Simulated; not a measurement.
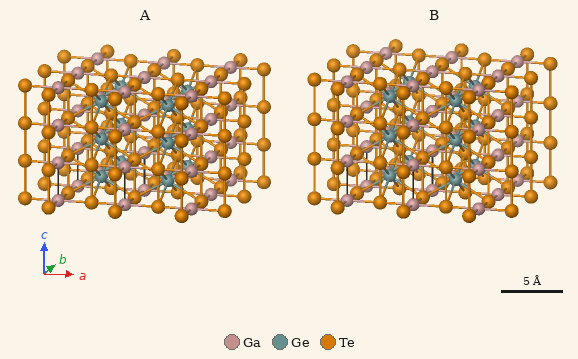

Two geometries of crystalline GaGeTe2 (a generated structure, set up in P4/mmm) (coarse preliminary run), drawn at one scale. One is the start of a relaxation, the other its converged end. The picture is a ball-and-stick view of the cell of the calculation, repeated 2 × 2 × 3 with one cell outlined, seen slightly off an axis.

Theory: DFT PBE, scalar-relativistic, plane waves, PAW. Set-up: plane-wave cutoff 420 eV; k-point mesh 4 × 4 × 6; occupations gaussian; smearing width 0.1 eV; no spin polarisation; cell and atoms relaxed; force threshold 0.04 eV/Å; at most 70 steps.

Which one is relaxed?

Answer. Structure B is the relaxed one. Over 2 accepted moves (4 points after the start) the energy falls by 17.1 meV per atom. All forces vanish by symmetry, so only the cell relaxes. Pressure: 0.59 GPa at the start and −0.08 GPa at the end. The line search rejected the trial step at point 2 of the run. The SCF was repeated once at an unchanged geometry on a basis and grid sized afresh for the cell, which shifted the energy by 0.1 meV per atom at most. The atoms keep their places relative to the cell (all moves are under 0.005 Å). The drawn cell changes as follows: a = b 5.727 → 5.657 Å (−1.2 %), c 3.178 → 3.343 Å (+5.2 %); the volume changes by +2.7 %. Near-neighbour distances that change, for instance: Te–Te 3.178 → 3.343 Å, Ga–Te 2.863 → 2.828 Å, Ge–Te 3.275 → 3.285 Å. The space group stays P4/mmm (No. 123).

Time and hardware: the PBE cell relaxation behind this (4 atoms in its input) took 34 s of wall time on one thread of Intel Xeon at 2.7 GHz, with a peak memory of 0.46 GiB. The command was `dft run input.yaml --threads 1 --pin off --max-ram 2560MiB --backend cpu --events-out ev --progress --plain --runs-dir out`. The host was shared, so the time is rough. The program was a development build.
